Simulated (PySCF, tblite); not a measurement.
# C5H10O2: Lewis adducts

What do calculations give for the Lewis adducts of C5H10O2 (`CC[C@@H](C)OC=O`)?

Computed with tblite 0.8.0 and PySCF 2.14.0 and routines of our own; the level stands in each step. Atoms count from 0.

## 1. The starting structure

17 atoms, charge 0, multiplicity 1; geometry from: start built from the parent or by distance geometry.

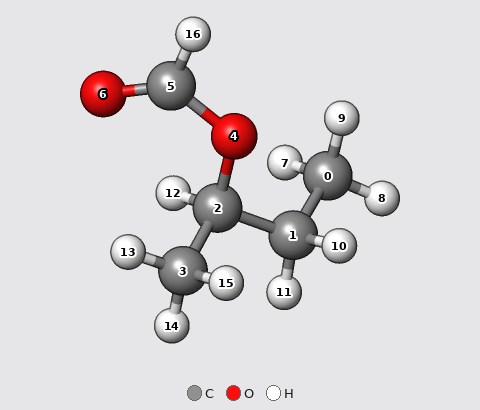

The starting geometry (carbon grey, oxygen red, hydrogen white).

## 2. Optimising the geometry with GFN2-xTB

Job settings and geometry (Å):

```
{"job": {"kind": "relax", "xc": "GFN2-xTB", "basis": "xTB"}, "charge": 0, "multiplicity": 1}
C      1.706500     1.369200     0.170600
C      1.274000    -0.084300     0.160700
C     -0.201600    -0.288000    -0.050700
C     -0.571200    -1.750500    -0.128600
O     -0.927500     0.324500     1.056700
C     -2.201100     0.736800     0.776900
O     -2.788700     0.649100    -0.283800
H      1.444100     1.856100    -0.772700
H      2.780500     1.461400     0.317800
H      1.186900     1.927600     0.984700
H      1.559000    -0.524300     1.147100
H      1.844900    -0.629300    -0.589600
H     -0.502600     0.205000    -0.984300
H     -1.633400    -1.909400    -0.287400
H     -0.030500    -2.254900    -0.909400
H     -0.340600    -2.255100     0.863500
H     -2.612500     1.190300     1.702100
```

Command:

```sh
> OMP_NUM_THREADS=1 python redox_run.py task.json out
```

One launch serves the whole session: the jobs run in the order shown.

The program printed:

```text
step      E/eV     max force
  0    -651.39653    2.021
  1    -651.53610    1.719
  2    -651.54417    1.326
  3    -651.56024    0.170
  4    -651.56263    0.139
  5    -651.56626    0.195
  6    -651.56738    0.106
  7    -651.56811    0.060
  8    -651.56865    0.089
  9    -651.56915    0.094
 10    -651.56943    0.054
 11    -651.56962    0.034
 12    -651.56978    0.058
 13    -651.56998    0.060
 14    -651.57020    0.036
 15    -651.57041    0.031
 16    -651.57061    0.044
 17    -651.57082    0.059
 18    -651.57106    0.048
 19    -651.57130    0.039
 20    -651.57150    0.036
 21    -651.57165    0.034
 22    -651.57178    0.031
 23    -651.57192    0.028
 24    -651.57205    0.027
 25    -651.57214    0.021
 26    -651.57220    0.019
 27    -651.57224    0.019
 28    -651.57229    0.018
 29    -651.57234    0.017
 30    -651.57237    0.012
 31    -651.57241    0.013
 32    -651.57245    0.018
 33    -651.57250    0.024
 34    -651.57255    0.020
 35    -651.57260    0.022
 36    -651.57265    0.021
 37    -651.57272    0.025
 38    -651.57279    0.026
 39    -651.57284    0.021
 40    -651.57289    0.017
 41    -651.57294    0.023
 42    -651.57301    0.033
 43    -651.57308    0.029
 44    -651.57313    0.016
 45    -651.57318    0.016
 46    -651.57324    0.028
 47    -651.57329    0.029
 48    -651.57334    0.019
 49    -651.57337    0.017
 50    -651.57341    0.024
 51    -651.57347    0.031
 52    -651.57353    0.034
 53    -651.57360    0.022
 54    -651.57366    0.018
 55    -651.57371    0.022
 56    -651.57376    0.023
 57    -651.57379    0.015
 58    -651.57381    0.008
```

Relaxation path: (not every step is listed)

```tsv
step	energy from step 0 (eV)	largest force (eV/Å)
0	0.0000	2.0210
1	-0.1396	1.7190
2	-0.1476	1.3262
3	-0.1637	0.1697
4	-0.1661	0.1389
5	-0.1697	0.1949
6	-0.1708	0.1061
7	-0.1716	0.0598
8	-0.1721	0.0886
12	-0.1733	0.0584
16	-0.1741	0.0436
20	-0.1750	0.0358
24	-0.1755	0.0273
28	-0.1758	0.0182
32	-0.1759	0.0181
36	-0.1761	0.0208
40	-0.1764	0.0175
44	-0.1766	0.0161
48	-0.1768	0.0191
52	-0.1770	0.0344
53	-0.1771	0.0223
54	-0.1771	0.0177
55	-0.1772	0.0217
56	-0.1772	0.0235
57	-0.1773	0.0151
58	-0.1773	0.0081
```

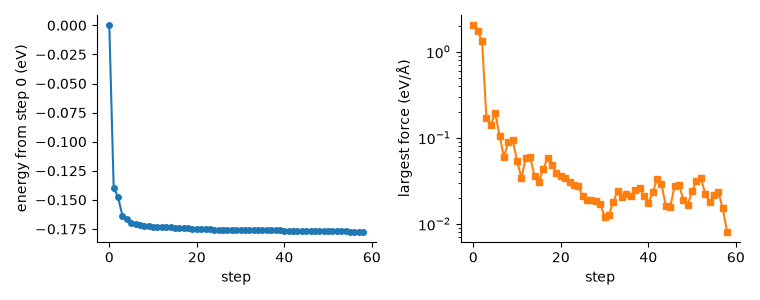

Energy and largest force along the relaxation.

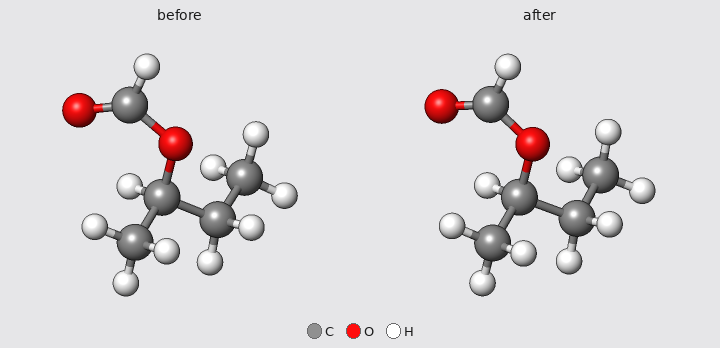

The geometry before (left) and after (right).

Close pairs (by a distance rule), those that changed most:

```tsv
bond	before (Å)	after (Å)	change (Å)
O4–C5	1.368	1.315	-0.053
C3–H15	1.137	1.088	-0.049
C0–H9	1.116	1.087	-0.028
C1–H10	1.117	1.091	-0.026
C1–C2	1.505	1.527	+0.023
C5–O6	1.216	1.196	-0.019
C2–O4	1.459	1.443	-0.016
C2–C3	1.510	1.525	+0.014
```

The next job starts from the end point, and lists it.

## 3. Infrared spectrum with GFN2-xTB

Job settings and geometry (Å):

```
{"job": {"kind": "ir", "xc": "GFN2-xTB", "basis": "xTB"}, "charge": 0, "multiplicity": 1}
C      1.657237     1.383197     0.159215
C      1.280327    -0.092462     0.209050
C     -0.208126    -0.315305    -0.049340
C     -0.568089    -1.794688    -0.129647
O     -0.929918     0.289800     1.044205
C     -2.129296     0.766756     0.794522
O     -2.710955     0.765171    -0.250802
H      1.450602     1.798390    -0.824891
H      2.715570     1.509491     0.372613
H      1.087210     1.942409     0.896963
H      1.523053    -0.501127     1.191235
H      1.845222    -0.645914    -0.542449
H     -0.518493     0.189811    -0.973059
H     -1.635703    -1.909447    -0.301026
H     -0.030563    -2.261212    -0.949924
H     -0.303415    -2.294831     0.799058
H     -2.538659     1.194021     1.727736
```

The program printed:

```text
mode    cm-1     km/mol
  1      31.1      2.50
  2      87.7      0.15
  3     185.2      4.45
  4     198.6      2.97
  5     202.2      0.57
  6     236.3      3.46
  7     294.3      7.98
  8     387.9      5.66
  9     416.3      4.68
 10     512.0     10.64
 11     728.8     12.97
 12     798.8      0.52
 13     878.9     15.10
 14     915.5     12.75
 15     941.0     10.69
 16     989.5      9.46
 17    1020.4     17.99
 18    1078.1      7.18
 19    1129.5      8.28
 20    1136.0     52.44
 21    1176.8    100.91
 22    1181.6    137.49
 23    1251.5      2.83
 24    1282.2      3.95
 25    1307.4      5.17
 26    1348.7      1.88
 27    1362.0     34.13
 28    1400.8      6.56
 29    1412.8      3.01
 30    1468.2      0.33
 31    1480.9      5.21
 32    1488.4      4.01
 33    1498.7      3.59
 34    1503.3      3.42
 35    1787.8    516.43
 36    2810.4    109.90
 37    2911.1     18.80
 38    2989.4     27.03
 39    2997.2     19.52
 40    3035.1     36.00
 41    3042.0     26.25
 42    3043.4     34.90
 43    3045.4     22.26
 44    3047.2     22.29
 45    3054.2     27.60
ZPE 377.391  H(298)-E 402.308  G(298)-E 291.471 kJ/mol  S 371.75 J/(mol K)
```

The strongest bands and the atoms that carry them (share of the mass-weighted mode):

```tsv
cm⁻¹	km/mol	atoms
1136	52.4	C2 24 %, H12 12 %
1177	100.9	C5 20 %, O4 20 %, C2 14 %, C1 12 %
1182	137.5	O4 32 %, C5 17 %, C2 10 %
1362	34.1	H16 82 %
1788	516.4	C5 60 %, O6 38 %
2810	109.9	H16 94 %
3035	36.0	H7 88 %
3043	34.9	H8 61 %, H9 20 %
```

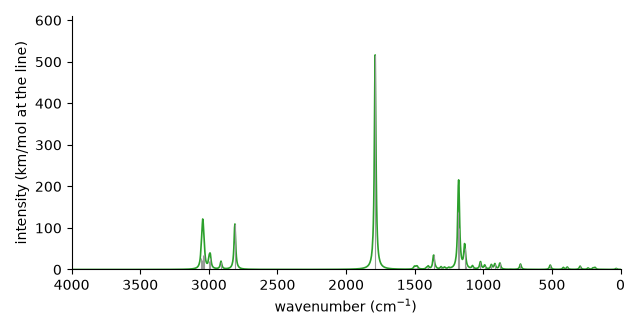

The infrared spectrum from these modes, unscaled. Lines are broadened to a width of 14 cm⁻¹ (Lorentzian).

## 4. Optimising the geometry at PBE0-D3(BJ)/ma-def2-SVP

The job, as its differences from that of step 3:

```diff
@@ -1,2 +1,2 @@
-{"job": {"kind": "ir", "xc": "GFN2-xTB", "basis": "xTB"}, "charge": 0, "multiplicity": 1}
+{"job": {"xc": "PBE0", "basis": "ma-def2-SVP", "d3": "d3bj", "grid": 1, "kind": "geom"}, "charge": 0, "multiplicity": 1}
 C      1.657237     1.383197     0.159215
```

The program printed:

```text
step   0  E = -346.38288681  max force = 0.015411
step   1  E = -346.38447531  max force = 0.003368
step   2  E = -346.38453590  max force = 0.000518
step   3  E = -346.38454182  max force = 0.000614
step   4  E = -346.38452822  max force = 0.000352
step   5  E = -346.38453847  max force = 0.000223
step   6  E = -346.38453577  max force = 0.000152
step   7  E = -346.38453424  max force = 0.000248
step   8  E = -346.38453371  max force = 0.000229
optimisation converged
```

Run time: 1.7 min. Hardware: 1 thread of Arm Neoverse V1, shared host; peak memory 0.71 GiB.

The steps of the relaxation:

```tsv
step	energy from step 0 (eV)	largest force component (eV/Å)
0	0.0000	0.7925
1	-0.0432	0.1732
2	-0.0449	0.0266
3	-0.0450	0.0316
4	-0.0447	0.0181
5	-0.0449	0.0115
6	-0.0449	0.0078
7	-0.0448	0.0128
8	-0.0448	0.0118
```

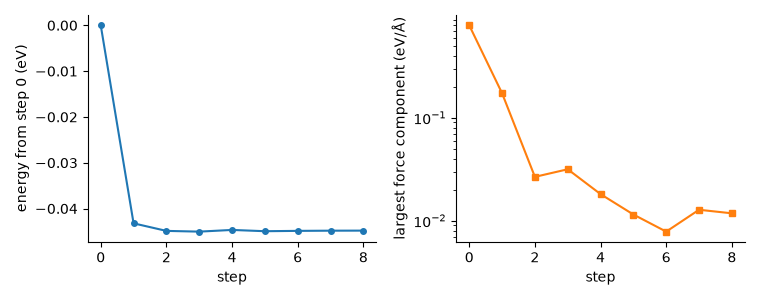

Energy and largest force along the relaxation.

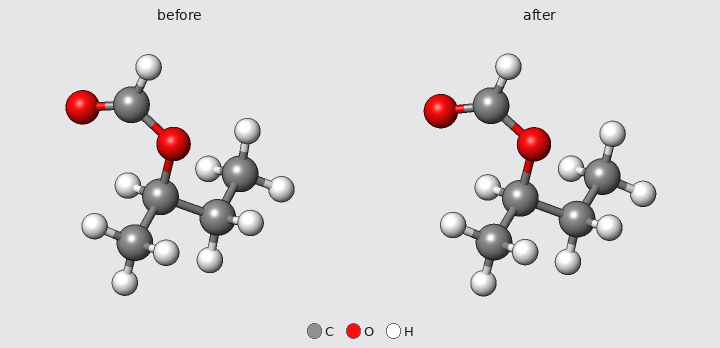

The geometry before (left) and after (right).

Distances of close pairs at the start and the end, largest changes first:

```tsv
bond	before (Å)	after (Å)	change (Å)
C3–H14	1.086	1.100	+0.014
C0–H7	1.088	1.102	+0.014
C3–H15	1.088	1.101	+0.013
C0–H8	1.087	1.100	+0.013
C0–H9	1.087	1.100	+0.013
C1–H10	1.091	1.104	+0.013
C1–H11	1.091	1.103	+0.012
C3–H13	1.087	1.099	+0.011
```

The end geometry stands in the next job.

```tsv
at the end point	value
point group (found at 0.08 Å tolerance)	C1
rotational constants (GHz, main isotopes)	3.911, 1.863, 1.443
dipole moment (D)	2.27
```

## 5. Single point (C5H10O2): wB97X-D3(BJ)/ma-def2-SVP

Geometry: PBE0-D3(BJ)/ma-def2-SVP.

Job settings and geometry (Å):

```
{"job": {"kind": "sp", "xc": "wB97X", "basis": "ma-def2-SVP", "d3": "d3bj", "grid": 2}, "charge": 0, "multiplicity": 1}
C      1.701119     1.361309     0.189874
C      1.275701    -0.097248     0.192363
C     -0.204854    -0.308208    -0.062517
C     -0.610693    -1.766467    -0.122209
O     -0.907939     0.345514     1.016677
C     -2.141020     0.776155     0.787655
O     -2.749146     0.670954    -0.242296
H      1.478625     1.841751    -0.776503
H      2.782121     1.459410     0.369311
H      1.178479     1.928183     0.974458
H      1.536138    -0.571654     1.154293
H      1.824260    -0.654075    -0.585673
H     -0.503589     0.195318    -0.997578
H     -1.689287    -1.866828    -0.306635
H     -0.078534    -2.270769    -0.942609
H     -0.359797    -2.278466     0.819430
H     -2.539292     1.261093     1.702911
```

The program printed:

```text
coarse grid: 13808 points
cycle   1  E = -346.6900717859  dE =  1.091e+00  |g| = 8.645e-01  |ddm| = 4.382e+00
cycle   2  E = -346.6396831949  dE =  5.039e-02  |g| = 1.079e+00  |ddm| = 1.950e+00
cycle   3  E = -346.8444475948  dE = -2.048e-01  |g| = 1.174e-01  |ddm| = 1.130e+00
cycle   4  E = -346.8465106247  dE = -2.063e-03  |g| = 6.194e-02  |ddm| = 1.514e-01
cycle   5  E = -346.8472292900  dE = -7.187e-04  |g| = 9.566e-03  |ddm| = 6.949e-02
cycle   6  E = -346.8472537039  dE = -2.441e-05  |g| = 3.093e-03  |ddm| = 2.030e-02
cycle   7  E = -346.8472570578  dE = -3.354e-06  |g| = 8.793e-04  |ddm| = 7.997e-03
final grid: 132176 points
cycle   8  E = -346.9087061568  dE = -2.753e-05  |g| = 7.113e-03  |ddm| = 3.873e-02
cycle   9  E = -346.9087055507  dE =  6.060e-07  |g| = 7.679e-03  |ddm| = 1.149e-02
cycle  10  E = -346.9087156731  dE = -1.012e-05  |g| = 4.005e-04  |ddm| = 5.888e-03
cycle  11  E = -346.9087157010  dE = -2.791e-08  |g| = 2.721e-04  |ddm| = 6.487e-04
cycle  12  E = -346.9087157147  dE = -1.369e-08  |g| = 8.831e-05  |ddm| = 4.053e-04
cycle  13  E = -346.9087157164  dE = -1.697e-09  |g| = 1.539e-05  |ddm| = 9.158e-05
converged SCF energy = -346.9087157164
```

Wall time 11 s (1 thread of Arm Neoverse V1, shared host); peak memory 0.9 GiB.

## 6. Geometry optimisation with GFN2-xTB

This step treats C5H11O2−, `CC[C@@H](C)OC[O-]`.

Job settings and geometry (Å):

```
{"job": {"kind": "relax", "xc": "GFN2-xTB", "basis": "xTB"}, "charge": -1, "multiplicity": 1}
C      1.717400     1.355200     0.184600
C      1.265000    -0.088600     0.169300
C     -0.187400    -0.315800    -0.059300
C     -0.613200    -1.751800    -0.142800
O     -0.911200     0.341700     1.028000
C     -2.152000     0.774400     0.778900
O     -2.748700     0.676800    -0.253300
H      1.490100     1.850800    -0.771500
H      2.791100     1.452600     0.368100
H      1.169100     1.925500     0.979800
H      1.529200    -0.575600     1.147400
H      1.815800    -0.660800    -0.585800
H     -0.514800     0.197700    -0.981000
H     -1.681900    -1.868700    -0.315500
H     -0.086000    -2.253800    -0.942100
H     -0.366200    -2.276600     0.840400
H     -2.538100     1.267300     1.705900
H     -2.741500    -0.113500     1.080500
```

The program printed:

```text
step      E/eV     max force
  0    -666.46516   14.141
  1    -668.79280    5.557
  2    -669.43509    3.148
  3    -669.92172    2.527
  4    -669.99775    0.902
  5    -670.05144    0.669
  6    -670.06530    0.343
  7    -670.06964    0.197
  8    -670.07242    0.171
  9    -670.07422    0.163
 10    -670.07630    0.177
 11    -670.07856    0.180
 12    -670.08102    0.177
 13    -670.08310    0.139
 14    -670.08475    0.121
 15    -670.08614    0.144
 16    -670.08760    0.150
 17    -670.08907    0.113
 18    -670.09038    0.102
 19    -670.09154    0.093
 20    -670.09257    0.116
 21    -670.09349    0.105
 22    -670.09438    0.078
 23    -670.09522    0.079
 24    -670.09598    0.093
 25    -670.09665    0.079
 26    -670.09724    0.067
 27    -670.09780    0.060
 28    -670.09842    0.088
 29    -670.09911    0.101
 30    -670.09977    0.072
 31    -670.10038    0.065
 32    -670.10099    0.068
 33    -670.10173    0.088
 34    -670.10273    0.089
 35    -670.10401    0.094
 36    -670.10559    0.097
 37    -670.10743    0.122
 38    -670.10947    0.146
 39    -670.11156    0.123
 40    -670.11359    0.133
 41    -670.11555    0.123
 42    -670.11754    0.128
 43    -670.11965    0.141
 44    -670.12148    0.121
 45    -670.12162    0.125
 46    -670.12422    0.095
 47    -670.12542    0.136
 48    -670.12717    0.142
 49    -670.12868    0.102
 50    -670.13029    0.081
 51    -670.13127    0.054
 52    -670.13185    0.055
 53    -670.13234    0.055
 54    -670.13275    0.051
 55    -670.13297    0.081
 56    -670.13323    0.041
 57    -670.13343    0.026
 58    -670.13361    0.023
 59    -670.13377    0.029
 60    -670.13392    0.030
 61    -670.13405    0.025
 62    -670.13418    0.024
 63    -670.13429    0.023
 64    -670.13439    0.028
 65    -670.13450    0.024
 66    -670.13461    0.022
 67    -670.13472    0.023
 68    -670.13482    0.026
 69    -670.13492    0.030
 70    -670.13501    0.022
 71    -670.13509    0.021
 72    -670.13514    0.019
 73    -670.13518    0.018
 74    -670.13521    0.014
 75    -670.13522    0.008
```

The steps of the relaxation: (not every step is listed)

```tsv
step	energy from step 0 (eV)	largest force (eV/Å)
0	0.0000	14.1408
1	-2.3276	5.5571
2	-2.9699	3.1477
3	-3.4566	2.5268
4	-3.5326	0.9022
5	-3.5863	0.6692
6	-3.6001	0.3431
7	-3.6045	0.1972
8	-3.6073	0.1712
14	-3.6196	0.1207
20	-3.6274	0.1162
26	-3.6321	0.0673
32	-3.6358	0.0675
38	-3.6443	0.1464
44	-3.6563	0.1213
50	-3.6651	0.0810
56	-3.6681	0.0415
62	-3.6690	0.0240
68	-3.6697	0.0258
70	-3.6698	0.0219
71	-3.6699	0.0206
72	-3.6700	0.0193
73	-3.6700	0.0179
74	-3.6701	0.0142
75	-3.6701	0.0084
```

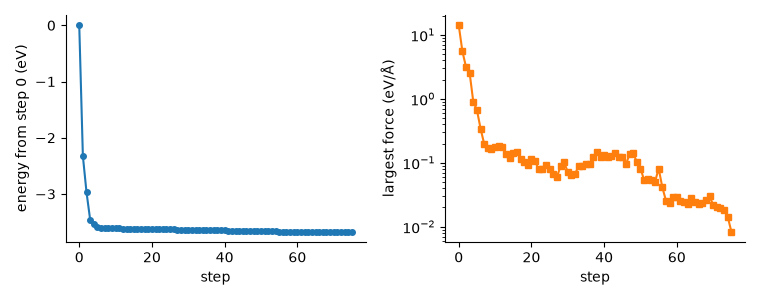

Energy and largest force along the relaxation.

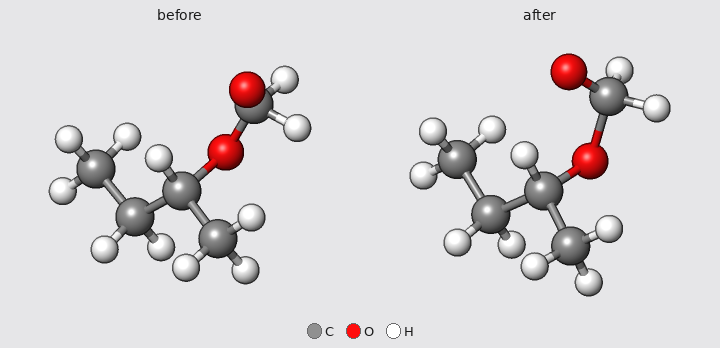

Before and after, at one scale.

Distances of close pairs at the start and the end, largest changes first:

```tsv
bond	before (Å)	after (Å)	change (Å)
O4–C5	1.337	1.555	+0.218
C2–O4	1.462	1.387	-0.076
C5–O6	1.196	1.264	+0.068
C3–H15	1.142	1.090	-0.051
C1–C2	1.488	1.539	+0.051
C2–C3	1.500	1.539	+0.039
C5–H17	1.108	1.144	+0.037
C0–H9	1.122	1.087	-0.035
```

The end geometry stands in the next job.

## 7. Vibrational analysis with GFN2-xTB

Job settings and geometry (Å):

```
{"job": {"kind": "ir", "xc": "GFN2-xTB", "basis": "xTB"}, "charge": -1, "multiplicity": 1}
C      1.499792     1.366664     0.182428
C      1.249657    -0.134220     0.186337
C     -0.253573    -0.440725     0.063428
C     -0.474072    -1.950254    -0.139733
O     -0.936058     0.028418     1.175507
C     -2.198464     0.850808     0.790474
O     -2.211926     1.316055    -0.384805
H      1.222218     1.789407    -0.780462
H      2.546426     1.599764     0.387980
H      0.870593     1.825716     0.939974
H      1.612685    -0.564539     1.124898
H      1.786293    -0.611980    -0.640367
H     -0.667583     0.105241    -0.810102
H     -1.541435    -2.150320    -0.186988
H     -0.008086    -2.287306    -1.065737
H     -0.051508    -2.508414     0.695913
H     -2.180760     1.597092     1.645591
H     -3.027408     0.105091     1.047254
```

The program printed:

```text
mode    cm-1     km/mol
  1      45.6      4.62
  2      59.8      9.22
  3      91.1      4.21
  4     174.0      1.61
  5     192.4      0.96
  6     203.3      8.89
  7     270.3     10.26
  8     353.1     10.58
  9     400.6     17.86
 10     479.8      2.49
 11     611.5     83.04
 12     634.6    218.87
 13     816.3     14.67
 14     864.6      0.71
 15     946.4     28.17
 16     983.9      5.75
 17    1014.6     50.61
 18    1061.8     13.51
 19    1067.8     75.83
 20    1110.5     20.25
 21    1163.8    112.40
 22    1167.8     17.30
 23    1239.4     16.35
 24    1258.6      9.21
 25    1288.8     21.12
 26    1295.4     26.98
 27    1343.6      4.31
 28    1347.5     72.79
 29    1375.2      1.30
 30    1396.1    245.20
 31    1399.2     65.09
 32    1484.7      3.51
 33    1491.7      0.62
 34    1495.3      1.83
 35    1507.5      0.24
 36    1507.9      6.21
 37    1532.4    203.37
 38    2229.4    546.65
 39    2450.0    444.85
 40    2744.8     33.06
 41    2918.3    103.44
 42    2943.1     50.39
 43    2969.3    125.75
 44    2984.1    110.23
 45    2992.5     79.10
 46    3032.4     47.59
 47    3037.5     37.64
 48    3052.1     16.15
ZPE 394.949  H(298)-E 421.400  G(298)-E 307.444 kJ/mol  S 382.21 J/(mol K)
```

The strongest bands and the atoms that carry them (share of the mass-weighted mode):

```tsv
cm⁻¹	km/mol	atoms
635	218.9	C5 60 %, O6 17 %
1164	112.4	C2 37 %, C1 12 %
1396	245.2	C5 31 %, O6 31 %
1532	203.4	H17 43 %, H16 40 %, C5 15 %
2229	546.6	H17 68 %, H16 25 %
2450	444.9	H16 70 %, H17 27 %
2969	125.8	H8 90 %
2984	110.2	H14 85 %
```

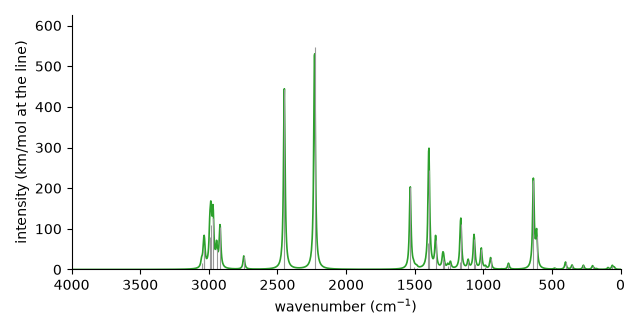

The infrared spectrum from these modes, unscaled. Lines are broadened to a width of 14 cm⁻¹ (Lorentzian).

(Continued in part 2 of 3.)
